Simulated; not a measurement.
A series of calculations on C3H8Si2

### Relaxation

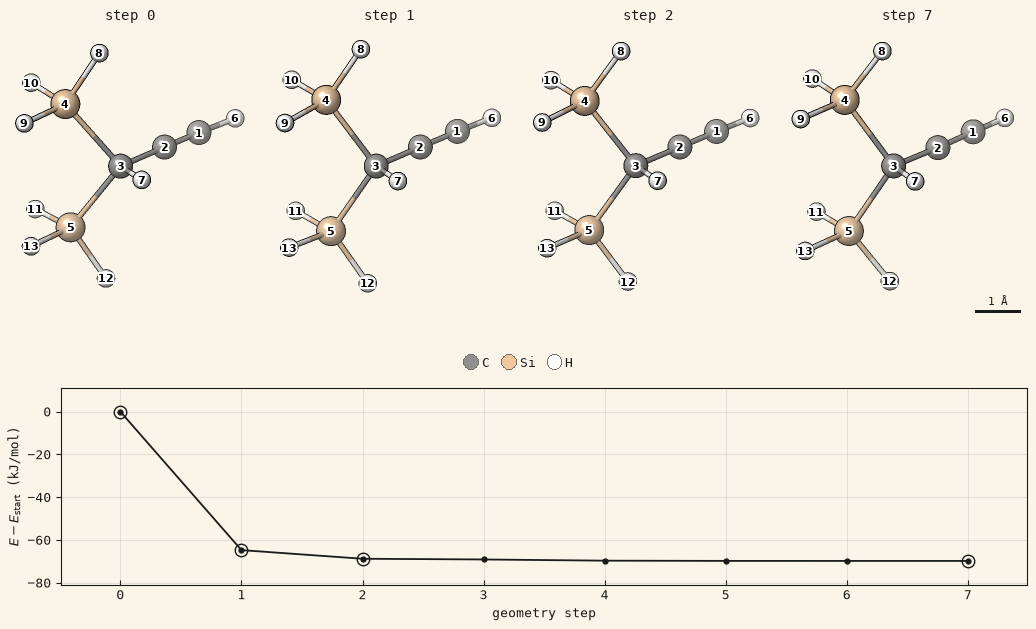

Frames of a relaxation of C3H8Si2, marked on the history of the run. A ball-and-stick model, seen at a tilt.

The run was meant to prepare an end point of a later path (torsion) calculation, from a guessed geometry; whether the relaxed structure still is that end point isn't judged here.

Theory: RKS PBE0/cc-pVDZ. (no spin polarisation; force threshold 0.015 eV/Å; at most 40 steps)

What happens along the run?

The largest moves after the best rigid fit, 0.17 Å, are those of H6 and H12. By element the largest moves are H 0.17 Å, C 0.11 Å, Si 0.11 Å. Among the contacts that change: Si4–H9 1.415 → 1.500 Å, C1–C2 1.139 → 1.214 Å, Si5–H13 1.428 → 1.500 Å, C1–H6 1.137 → 1.072 Å. Bond angles that change, for instance: Si4–C3–Si5 103.3° → 112.5°, C2–C3–Si5 115.3° → 109.9°, C2–C3–Si4 114.4° → 109.9°. The energy falls by 69.8 kJ/mol in 7 geometry steps. The largest force component goes from 10 to 0.0072 eV/Å. Cost: 22 s on 2 threads of Intel(R) Xeon(R) Platinum 8559C (Emerald Rapids), with other jobs on the host, peak memory 0.3 GiB. From step 0 to 1: H12 moves most (0.14 Å), energy −64.7 kJ/mol. From step 1 to 2: H8 moves most (0.06 Å), energy −4.04 kJ/mol. From step 2 to 7: H6 moves most (0.10 Å), energy −1.02 kJ/mol.

### Relaxation

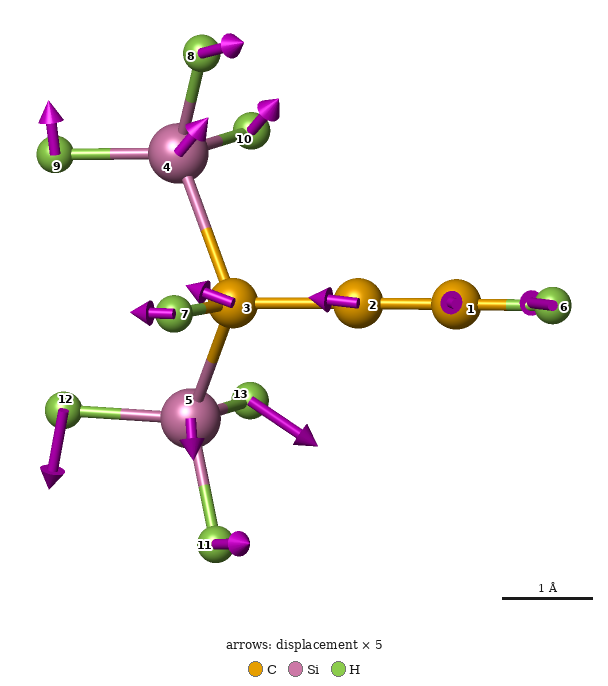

This is a relaxation of C₃H₈Si₂. The starting structure is drawn; purple arrows show the displacements, 5 times their true length. The two geometries are superimposed by the best rigid fit.

Style: ball-and-stick. Shown at a tilt.

The run was meant to prepare an end point of a later path (torsion) calculation, from a guessed geometry; whether the relaxed structure still is that end point isn't judged here.

Theory: RKS PBE0/cc-pVDZ.

Input file:
```yaml
crystal:
  periodic: [false, false, false]
  atoms:
    - { symbol: C, position_ang: [-2.1135, 1.613, -0.0031] }
    - { symbol: C, position_ang: [-1.1729, 1.0118, -0.2271] }
    - { symbol: C, position_ang: [0.0205, 0.2344, -0.518] }
    - { symbol: Si, position_ang: [1.497, 0.5204, 0.7324] }
    - { symbol: Si, position_ang: [-0.2109, -1.6234, -0.4952] }
    - { symbol: H, position_ang: [-3.0429, 2.2451, 0.1701] }
    - { symbol: H, position_ang: [0.4507, 0.5163, -1.4927] }
    - { symbol: H, position_ang: [1.8312, 1.9661, 0.7695] }
    - { symbol: H, position_ang: [2.6593, -0.214, 0.3987] }
    - { symbol: H, position_ang: [1.0303, 0.1079, 2.1355] }
    - { symbol: H, position_ang: [-1.24804, -2.05975, -1.52189] }
    - { symbol: H, position_ang: [1.04115, -2.26505, -0.83632] }
    - { symbol: H, position_ang: [-0.57829, -2.10666, 0.79691] }
basis:
  gaussian: { orbitals: cc-pVDZ }
hamiltonian:
  xc: pbe0
relax:
  f_tol: 0.015
  max_steps: 40
```

Command:
```bash
dft run input.yaml --threads 2 --pin off --max-ram 3072MiB --backend cpu --events-out ev --progress --plain --runs-dir out
```

Describe the change and its energy.

Answer. The largest move after the best rigid fit is that of H12, 0.19 Å. Largest moves by element: H 0.19 Å, C 0.12 Å, Si 0.11 Å. Among the contacts that change: Si4–H9 1.415 → 1.500 Å, C1–C2 1.139 → 1.214 Å, Si5–H13 1.428 → 1.497 Å, C1–H6 1.137 → 1.072 Å. Among the angles between lasting bonds that change: Si4–C3–Si5 103.3° → 112.6°, C2–C3–Si5 115.3° → 110.0°, C2–C3–Si4 114.4° → 109.9°. The energy falls by 68.3 kJ/mol in 7 geometry steps. Largest force component: 10 eV/Å at the start, 0.0034 eV/Å at the end. The run took 22 s on 2 threads of Intel(R) Xeon(R) Platinum 8559C (Emerald Rapids) (shared host), peak memory 0.31 GiB.

### Path

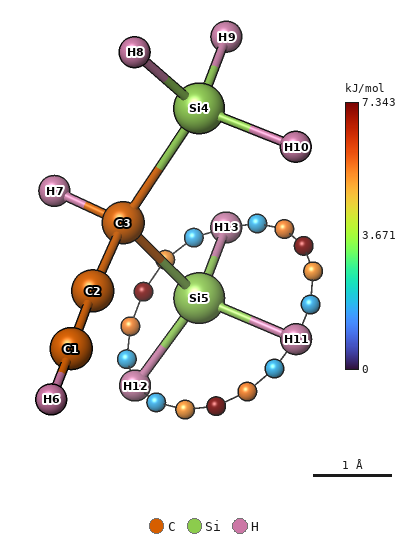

A nudged-elastic-band calculation for C$_{3}$H$_{8}$Si$_{2}$. Images are numbered from 0 (start) to 6 (end). The start is drawn whole; smaller spheres mark the moving atoms (H) in the later images, joined by lines and coloured by the energy of the image relative to the start. Style: ball-and-stick. Shown from a free direction.

These are results of RKS PBE0/cc-pVDZ, not measurements. Set-up: 5 movable images; climbing image; force threshold 0.05 eV/Å; iteration limit 60; starting path through a guess of the saddle point.

> Describe the path and its energy.

The motion is a rotation about the C3–Si5 bond by about 120°. No bond forms or breaks between the ends. Bond angles that change up to the highest image, for instance: C2–C3–Si5 109.9° → 112.1°. The two ends have the same energy, and the highest point, image 3, lies 7.3 kJ/mol above the start. The band is converged. At the top, the vibrational analysis gives one imaginary mode (130i cm⁻¹), as a transition state must have.

Cost: 85 s on 2 threads of Intel(R) Xeon(R) Platinum 8559C (Emerald Rapids) (shared host), peak memory 0.31 GiB.
